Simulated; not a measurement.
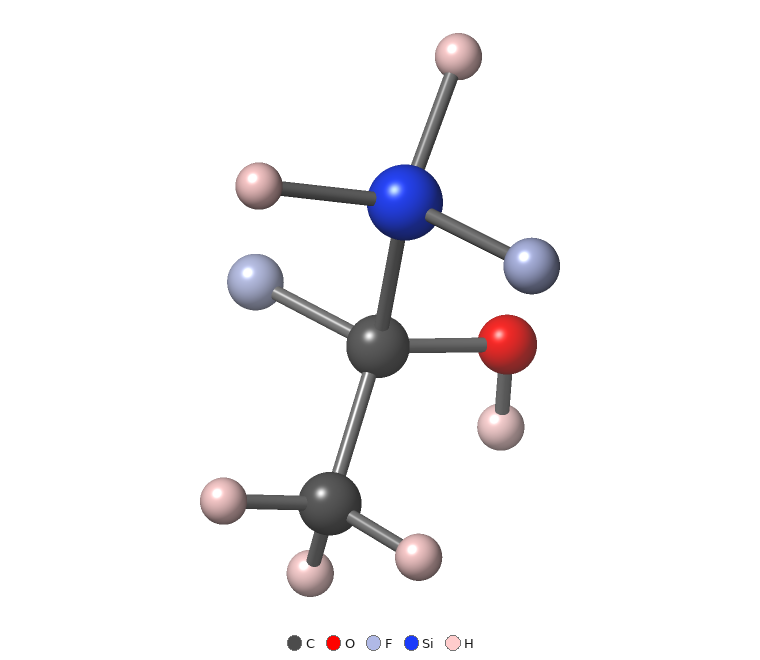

The picture comes from a calculation with the program.

Every bond is drawn as one stick, whatever its order.

**Give the formula.**

C2H6F2OSi, 12 atoms: 2 carbon, 6 hydrogen, 2 fluorine, 1 oxygen and 1 silicon.

**Count the bonded pairs by element.**

3 C–H, 2 Si–H, 1 C–C, 1 C–O, 1 C–F, 1 C–Si, 1 F–Si, 1 O–H.

**Which point group does it belong to?**

C1.

**Describe its rings.**

It has no ring.

Cost: the run behind this (12 atoms in its input) took 18 s of wall time on 4 threads of Arm Neoverse V2. The host was shared with other jobs. The program was a development build.
